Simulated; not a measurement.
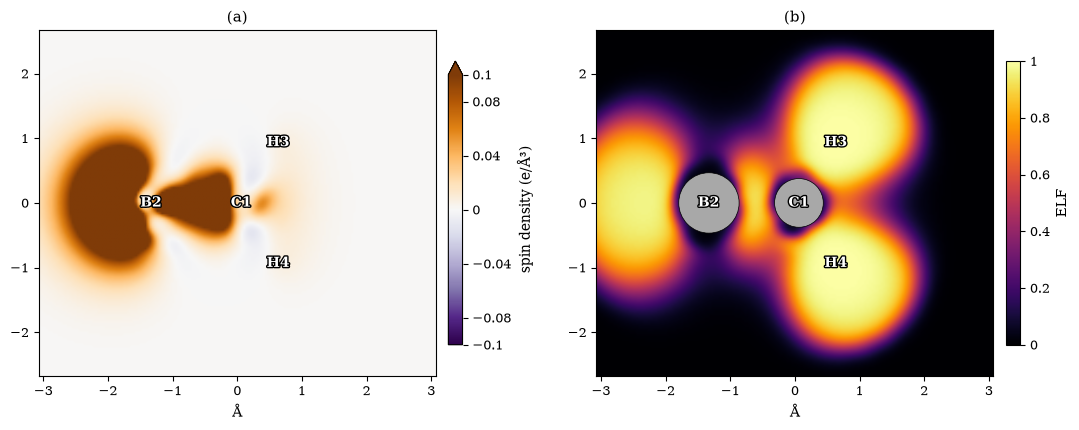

CH2B (SMILES [B]=C) (doublet). (a) spin density; (b) electron localisation function on the molecular plane. Grey discs cover the atomic cores in the ELF map.

Geometry: PBE0-D3(BJ)/def2-SVP.

Theory: isolated molecule in a Gaussian basis; Kohn-Sham density functional theory, functional PBE0.

Input file:

```
crystal:
  periodic: [false, false, false]
  atoms:
    - {symbol: C, position_ang: [-0.475636, -1.111841, 2.239007]}
    - {symbol: B, position_ang: [-1.135567, -1.457927, 1.063461]}
    - {symbol: H, position_ang: [-0.141319, -0.085799, 2.425636]}
    - {symbol: H, position_ang: [-0.268063, -1.853510, 3.017563]}
basis:
  gaussian:
    orbitals: def2-TZVPD
magnetization:
  spin_polarized: true
  initial_magnetization: 1
hamiltonian:
  xc: pbe0
output: {forces: true, orbitals: {seedname: orbitals}}
```

Launched as:

```sh
dft run input.yaml --threads 1 --pin off --max-ram 2610MiB --events-out events.jsonl --progress --plain --runs-dir runs
```

Q: Read the bonding off the picture.

A:
- Atoms in the plane: C, B and H.
- C–B (1.39 Å): the ELF peaks at about 0.90 between the atoms (localised, covalent bonding).
- C–H (1.10 Å): the ELF climbs to about 1 towards the hydrogen, as it does in any bond to H (an ordinary covalent bond to hydrogen).
- The ELF also peaks beside B2, away from the bonds: non-bonding electrons, paired or unpaired.
- The unpaired spin (1 electron) lies mostly on B2 (about 1.0), in electrons by Hirshfeld's partition.

Time and hardware: the run behind this (4 atoms in its input) took 2.2 s on one thread of Arm Neoverse V1. The host was shared with other jobs. The program was a development build.
